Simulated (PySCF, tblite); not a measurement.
# C₂H₃F: deprotonation, NMR shifts

Wanted: deprotonation, NMR shifts for C₂H₃F (`C=CF`).

Computed with tblite 0.8.0 and PySCF 2.14.0 and routines of our own; the level stands in each step. Atoms count from 0.

## (1) The starting structure

6 atoms, charge 0, multiplicity 1; geometry from: start built from the parent or by distance geometry.

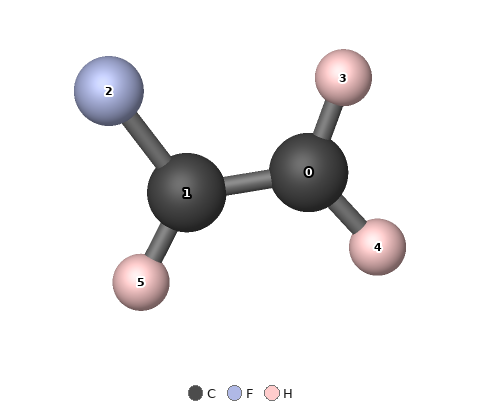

The starting geometry (carbon dark grey, fluorine light blue, hydrogen pink).

## (2) Geometry optimisation with GFN2-xTB

Job settings and geometry (Å):

```
{"job": {"kind": "relax", "xc": "GFN2-xTB", "basis": "xTB"}, "charge": 0, "multiplicity": 1}
C     -0.677100    -0.056800    -0.007000
C      0.604700     0.171500    -0.040000
F      1.462800    -0.899500     0.163900
H     -1.016800    -1.066300     0.135400
H     -1.428300     0.727200    -0.123700
H      1.061000     1.127800    -0.171600
```

Command:

```bash
OMP_NUM_THREADS=1 python redox_run.py task.json out
```

The driver reads the jobs from task.json and runs them one after another.

The log of the run:

```text
step      E/eV     max force
  0    -285.67821    1.443
  1    -285.71784    0.993
  2    -285.73199    0.537
  3    -285.74291    0.358
  4    -285.75204    0.206
  5    -285.75397    0.149
  6    -285.75585    0.092
  7    -285.75650    0.104
  8    -285.75746    0.109
  9    -285.75813    0.094
 10    -285.75853    0.071
 11    -285.75870    0.057
 12    -285.75886    0.051
 13    -285.75904    0.045
 14    -285.75913    0.024
 15    -285.75915    0.008
```

Along the way:

```
step  energy from step 0 (eV)  largest force (eV/Å)
   0                   0.0000                1.4429
   1                  -0.0396                0.9931
   2                  -0.0538                0.5370
   3                  -0.0647                0.3582
   4                  -0.0738                0.2062
   5                  -0.0758                0.1491
   6                  -0.0776                0.0920
   7                  -0.0783                0.1039
   8                  -0.0793                0.1091
   9                  -0.0799                0.0944
  10                  -0.0803                0.0713
  11                  -0.0805                0.0574
  12                  -0.0807                0.0505
  13                  -0.0808                0.0446
  14                  -0.0809                0.0245
  15                  -0.0809                0.0085
```

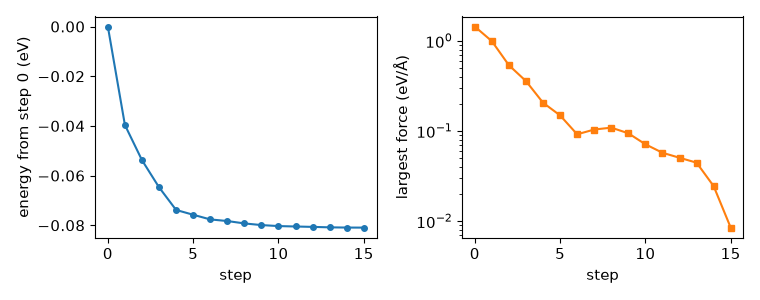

Energy and largest force along the relaxation.

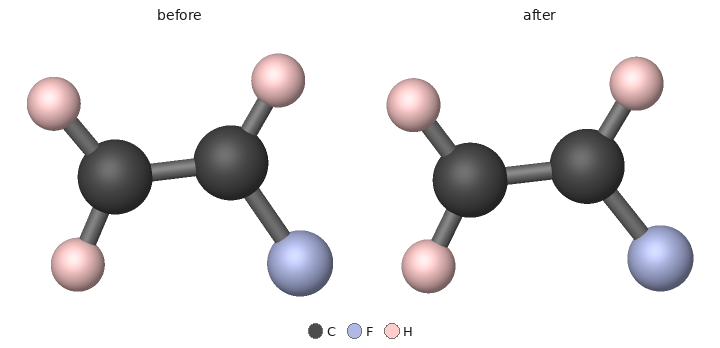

Before and after, at one scale.

Close pairs (by a distance rule), those that changed most:

| bond | before (Å) | after (Å) | change (Å) |
| --- | --- | --- | --- |
| C1–F2 | 1.387 | 1.342 | -0.046 |
| C0–H4 | 1.092 | 1.073 | -0.019 |
| C1–H5 | 1.068 | 1.081 | +0.013 |
| C0–C1 | 1.302 | 1.315 | +0.012 |
| C0–H3 | 1.075 | 1.075 | +0.001 |

The end geometry stands in the next job.

## (3) Infrared spectrum with GFN2-xTB

Job settings and geometry (Å):

```
{"job": {"kind": "ir", "xc": "GFN2-xTB", "basis": "xTB"}, "charge": 0, "multiplicity": 1}
C     -0.694088    -0.079147    -0.003909
C      0.599897     0.151473    -0.022882
F      1.498698    -0.831678     0.138583
H     -1.085212    -1.069851     0.144697
H     -1.393115     0.723865    -0.136206
H      1.080064     1.109318    -0.163431
```

The log of the run:

```text
mode    cm-1     km/mol
  1     451.6      5.02
  2     665.0      3.33
  3     852.7      9.84
  4     928.3     40.59
  5     989.8     33.43
  6    1123.2    113.07
  7    1258.1      6.22
  8    1362.1      4.19
  9    1711.8     94.84
 10    3077.6     22.76
 11    3132.4      2.43
 12    3175.9     13.99
ZPE 112.021  H(298)-E 123.481  G(298)-E 47.997 kJ/mol  S 253.17 J/(mol K)
```

The strongest bands and the atoms that carry them (share of the mass-weighted mode):

```
cm⁻¹  km/mol                               atoms
 853     9.8           H4 63 %, C0 17 %, H5 13 %
 928    40.6  H4 32 %, F2 25 %, C0 23 %, H3 14 %
 990    33.4                    H3 48 %, H5 43 %
1123   113.1  C1 43 %, F2 23 %, H5 12 %, H3 11 %
1258     6.2                             H5 80 %
1712    94.8                    C1 50 %, C0 43 %
3078    22.8                             H5 92 %
3176    14.0                    H4 67 %, H3 22 %
```

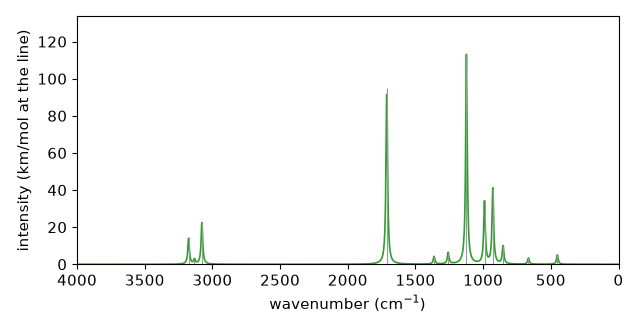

The infrared spectrum from these modes, unscaled. Lines are broadened to a width of 14 cm⁻¹ (Lorentzian).

## (4) Geometry optimisation at PBE0-D3(BJ)/ma-def2-SVP

The job, as its differences from that of step 3:

```diff
@@ -1,2 +1,2 @@
-{"job": {"kind": "ir", "xc": "GFN2-xTB", "basis": "xTB"}, "charge": 0, "multiplicity": 1}
+{"job": {"xc": "PBE0", "basis": "ma-def2-SVP", "d3": "d3bj", "grid": 1, "kind": "geom"}, "charge": 0, "multiplicity": 1}
 C     -0.694088    -0.079147    -0.003909
```

The log of the run:

```text
step   0  E = -177.50656844  max force = 0.011935
step   1  E = -177.50731485  max force = 0.002138
step   2  E = -177.50732158  max force = 0.000287
optimisation converged
```

Wall time 2.9 s (1 thread of Arm Neoverse V1, shared host).

The steps of the relaxation:

| step | energy from step 0 (eV) | largest force component (eV/Å) |
| --- | --- | --- |
| 0 | 0.0000 | 0.6137 |
| 1 | -0.0203 | 0.1099 |
| 2 | -0.0205 | 0.0148 |

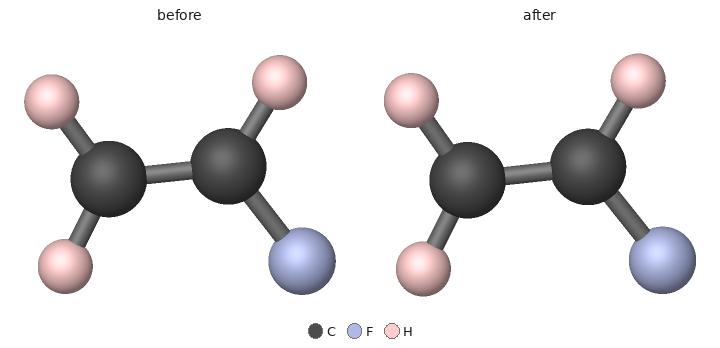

Before and after, at one scale.

Close pairs (by a distance rule), those that changed most:

```csv
bond,before (Å),after (Å),change (Å)
C0–H4,1.073,1.091,+0.018
C0–H3,1.075,1.092,+0.016
C1–H5,1.081,1.094,+0.014
C0–C1,1.315,1.326,+0.012
C1–F2,1.342,1.336,-0.006
```

The next job starts from the end point, and lists it.

```
                         at the end point                  value
  point group (found at 0.08 Å tolerance)                     Cs
rotational constants (GHz, main isotopes)  65.330, 10.620, 9.135
                        dipole moment (D)                   1.49
```

## (5) Harmonic vibrations (C2H3F): PBE0-D3(BJ)/ma-def2-SVP

Job settings and geometry (Å):

```
{"job": {"xc": "PBE0", "basis": "ma-def2-SVP", "d3": "d3bj", "grid": 2, "kind": "hessian"}, "charge": 0, "multiplicity": 1}
C     -0.698638    -0.089817     0.001952
C      0.606193     0.145898    -0.025319
F      1.512211    -0.823547     0.126910
H     -1.095820    -1.095659     0.152278
H     -1.392012     0.741795    -0.129342
H      1.071836     1.125285    -0.170904
```

The log of the run:

```text
coarse grid: 5120 points
cycle   1  E = -177.4522113343  dE =  2.248e-01  |g| = 3.920e-01  |ddm| = 2.470e+00
cycle   2  E = -177.4287628975  dE =  2.345e-02  |g| = 5.219e-01  |ddm| = 7.114e-01
cycle   3  E = -177.4824602865  dE = -5.370e-02  |g| = 5.307e-02  |ddm| = 4.098e-01
cycle   4  E = -177.4831097184  dE = -6.494e-04  |g| = 2.225e-02  |ddm| = 6.927e-02
cycle   5  E = -177.4832177281  dE = -1.080e-04  |g| = 7.003e-03  |ddm| = 2.167e-02
cycle   6  E = -177.4832265503  dE = -8.822e-06  |g| = 2.386e-03  |ddm| = 7.288e-03
final grid: 50136 points
cycle   7  E = -177.5073399978  dE = -9.829e-06  |g| = 3.415e-03  |ddm| = 1.443e-02
cycle   8  E = -177.5073375279  dE =  2.470e-06  |g| = 4.656e-03  |ddm| = 7.316e-03
cycle   9  E = -177.5073430890  dE = -5.561e-06  |g| = 6.834e-04  |ddm| = 4.275e-03
cycle  10  E = -177.5073432114  dE = -1.224e-07  |g| = 1.102e-04  |ddm| = 6.577e-04
cycle  11  E = -177.5073432134  dE = -2.047e-09  |g| = 6.576e-05  |ddm| = 1.335e-04
cycle  12  E = -177.5073432141  dE = -6.798e-10  |g| = 5.785e-06  |ddm| = 4.407e-05
cycle  13  E = -177.5073432141  dE = -7.219e-12  |g| = 7.040e-07  |ddm| = 7.537e-06
converged SCF energy = -177.5073432141

mode    cm-1
  1     486.6
  2     729.7
  3     887.2
  4     940.3
  5     964.9
  6    1184.8
  7    1317.9
  8    1387.8
  9    1739.7
 10    3191.8
 11    3228.8
 12    3305.8
ZPE 115.830  H(298)-E 127.107  G(298)-E 51.862 kJ/mol  S 252.37 J/(mol K)
```

It took 20 s on 1 thread of Arm Neoverse V1, shared host; peak memory 0.88 GiB.

Zero-point energy 115.83 kJ/mol (xTB gave 112.02).

## (6) Single point (C₂H₃F): wB97X-D3(BJ)/ma-def2-TZVP

Geometry: PBE0-D3(BJ)/ma-def2-SVP.

Job settings and geometry (Å):

```
{"job": {"kind": "sp", "xc": "wB97X", "basis": "ma-def2-TZVP", "d3": "d3bj", "grid": 2}, "charge": 0, "multiplicity": 1}
C     -0.698638    -0.089817     0.001952
C      0.606193     0.145898    -0.025319
F      1.512211    -0.823547     0.126910
H     -1.095820    -1.095659     0.152278
H     -1.392012     0.741795    -0.129342
H      1.071836     1.125285    -0.170904
```

The log of the run:

```text
coarse grid: 5120 points
cycle   1  E = -177.9044747372  dE =  2.909e-01  |g| = 4.772e-01  |ddm| = 1.636e+00
cycle   2  E = -177.9099977510  dE = -5.523e-03  |g| = 5.033e-01  |ddm| = 4.765e-01
cycle   3  E = -177.9465571575  dE = -3.656e-02  |g| = 3.695e-02  |ddm| = 2.076e-01
cycle   4  E = -177.9467945810  dE = -2.374e-04  |g| = 1.632e-02  |ddm| = 3.238e-02
cycle   5  E = -177.9468526380  dE = -5.806e-05  |g| = 7.408e-03  |ddm| = 1.476e-02
cycle   6  E = -177.9468651354  dE = -1.250e-05  |g| = 8.423e-04  |ddm| = 5.257e-03
cycle   7  E = -177.9468656000  dE = -4.646e-07  |g| = 2.717e-04  |ddm| = 1.883e-03
final grid: 50136 points
cycle   8  E = -177.9437583944  dE = -2.851e-05  |g| = 4.519e-03  |ddm| = 2.227e-02
cycle   9  E = -177.9437585806  dE = -1.862e-07  |g| = 4.410e-03  |ddm| = 3.629e-03
cycle  10  E = -177.9437610333  dE = -2.453e-06  |g| = 4.076e-04  |ddm| = 1.696e-03
cycle  11  E = -177.9437610610  dE = -2.770e-08  |g| = 1.031e-04  |ddm| = 2.920e-04
cycle  12  E = -177.9437610641  dE = -3.044e-09  |g| = 1.275e-05  |ddm| = 9.229e-05
converged SCF energy = -177.9437610641
```

It took 1.9 s on 1 thread of Arm Neoverse V1, shared host.

## (7) Relaxing the molecule with GFN2-xTB

This step treats C2H2F−, `C=[C-]F`.

Job settings and geometry (Å):

```
{"job": {"kind": "relax", "xc": "GFN2-xTB", "basis": "xTB"}, "charge": -1, "multiplicity": 1}
C     -0.682400    -0.095900    -0.003300
C      0.595500     0.154600    -0.048300
F      1.529700    -0.831200     0.130100
H     -1.098300    -1.081000     0.131700
H     -1.395200     0.738000    -0.118000
```

The log of the run:

```text
step      E/eV     max force
  0    -274.72406    4.716
  1    -275.04104    1.703
  2    -275.11504    0.711
  3    -275.12474    0.291
  4    -275.12909    0.245
  5    -275.13528    0.183
  6    -275.13685    0.169
  7    -275.13862    0.151
  8    -275.14051    0.148
  9    -275.14230    0.144
 10    -275.14303    0.082
 11    -275.14328    0.041
 12    -275.14338    0.041
 13    -275.14344    0.031
 14    -275.14349    0.018
 15    -275.14350    0.011
 16    -275.14351    0.007
```

Step by step:

```
step  energy from step 0 (eV)  largest force (eV/Å)
   0                   0.0000                4.7156
   1                  -0.3170                1.7026
   2                  -0.3910                0.7109
   3                  -0.4007                0.2911
   4                  -0.4050                0.2450
   5                  -0.4112                0.1827
   6                  -0.4128                0.1686
   7                  -0.4146                0.1510
   8                  -0.4164                0.1480
   9                  -0.4182                0.1436
  10                  -0.4190                0.0815
  11                  -0.4192                0.0408
  12                  -0.4193                0.0413
  13                  -0.4194                0.0312
  14                  -0.4194                0.0185
  15                  -0.4194                0.0108
  16                  -0.4194                0.0072
```

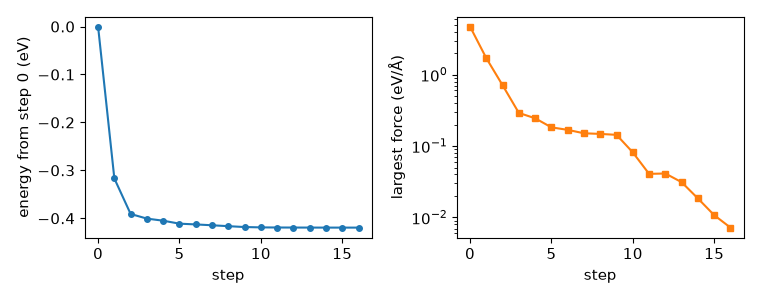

Energy and force, step by step.

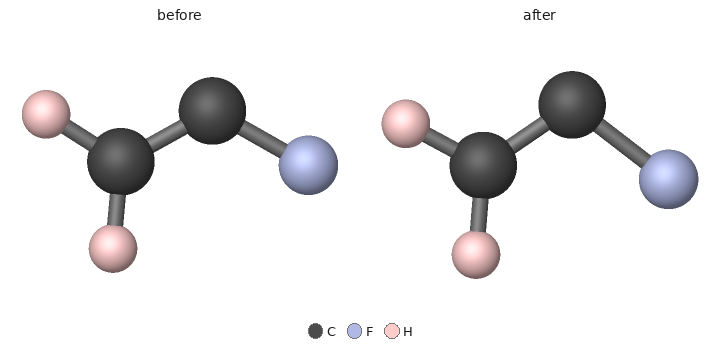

The geometry before (left) and after (right).

Distances of close pairs at the start and the end, largest changes first:

```
 bond  before (Å)  after (Å)  change (Å)
C1–F2       1.370      1.514      +0.144
C0–C1       1.303      1.336      +0.033
C0–H3       1.078      1.105      +0.027
C0–H4       1.103      1.093      -0.010
```

The final coordinates are the input of the step that follows.

## (8) Infrared spectrum with GFN2-xTB

Job settings and geometry (Å):

```
{"job": {"kind": "ir", "xc": "GFN2-xTB", "basis": "xTB"}, "charge": -1, "multiplicity": 1}
C     -0.659765    -0.081045    -0.004354
C      0.621218     0.296756    -0.052563
F      1.489046    -0.930376     0.131956
H     -1.078126    -1.093303     0.142137
H     -1.423195     0.692343    -0.125068
```

The log of the run:

```text
mode    cm-1     km/mol
  1     426.0      0.58
  2     656.0    186.63
  3     712.8      4.77
  4     826.2     12.30
  5    1002.2     24.16
  6    1397.2     56.37
  7    1567.9     16.43
  8    2712.7    411.56
  9    2907.8    278.56
ZPE 73.026  H(298)-E 84.630  G(298)-E 8.973 kJ/mol  S 253.76 J/(mol K)
```

Which atoms move in the most intense modes:

| cm⁻¹ | km/mol | atoms |
| --- | --- | --- |
| 656 | 186.6 | C1 43 %, F2 42 % |
| 713 | 4.8 | H4 68 %, H3 20 % |
| 826 | 12.3 | H3 51 %, C0 25 %, H4 19 % |
| 1002 | 24.2 | H4 30 %, C0 26 %, C1 22 %, H3 21 % |
| 1397 | 56.4 | H3 42 %, H4 36 %, C1 20 % |
| 1568 | 16.4 | C0 48 %, C1 34 %, H4 11 % |
| 2713 | 411.6 | H3 93 % |
| 2908 | 278.6 | H4 93 % |

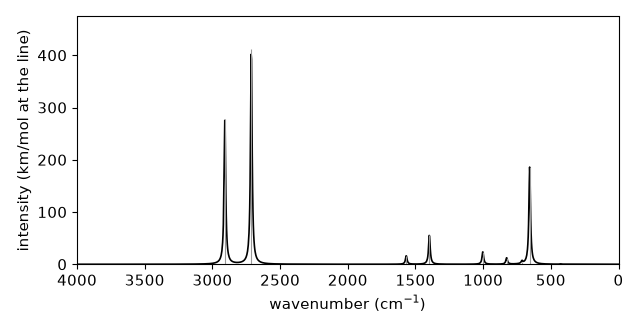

The infrared spectrum from these modes, unscaled. Lines are broadened to a width of 14 cm⁻¹ (Lorentzian).

## (9) Relaxing the molecule at PBE0-D3(BJ)/ma-def2-SVP

This step treats C₂H₂F−, `C=[C-]F`.

Job settings and geometry (Å):

```
{"job": {"xc": "PBE0", "basis": "ma-def2-SVP", "d3": "d3bj", "grid": 1, "kind": "geom"}, "charge": -1, "multiplicity": 1}
C     -0.659765    -0.081045    -0.004354
C      0.621218     0.296756    -0.052563
F      1.489046    -0.930376     0.131956
H     -1.078126    -1.093303     0.142137
H     -1.423195     0.692343    -0.125068
```

The log of the run:

```text
step   0  E = -176.86820043  max force = 0.029153
step   1  E = -176.86555740  max force = 0.013166
step   2  E = -176.86947564  max force = 0.007172
step   3  E = -176.87027823  max force = 0.006157
step   4  E = -176.87070296  max force = 0.001158
step   5  E = -176.87072070  max force = 0.000325
step   6  E = -176.87072359  max force = 0.000146
optimisation converged
```

Run time: 5.3 s. Hardware: 1 thread of Arm Neoverse V1, shared host.

Along the way: (the energy doesn't fall at every step)

```csv
step,energy from step 0 (eV),largest force component (eV/Å)
0,0.0000,1.4991
1,0.0719,0.6770
2,-0.0347,0.3688
3,-0.0565,0.3166
4,-0.0681,0.0595
5,-0.0686,0.0167
6,-0.0687,0.0075
```

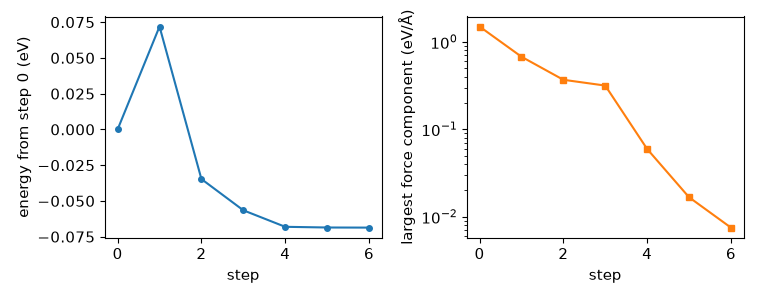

Energy and force, step by step.

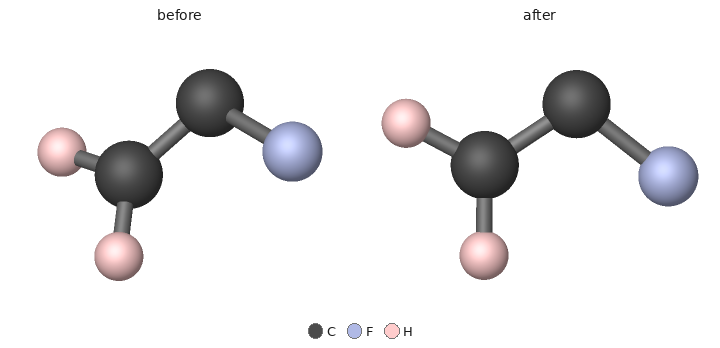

Before and after, at one scale.

Distances of close pairs at the start and the end, largest changes first:

```
 bond  before (Å)  after (Å)  change (Å)
C1–F2       1.514      1.436      -0.078
C0–C1       1.336      1.356      +0.020
C0–H4       1.093      1.097      +0.003
C0–H3       1.105      1.106      +0.001
```

The final coordinates are the input of the step that follows.

```csv
at the end point,value
point group (found at 0.08 Å tolerance),Cs
"rotational constants (GHz, main isotopes)","67.309, 11.154, 9.569"
```

[end of part 1 of 3]
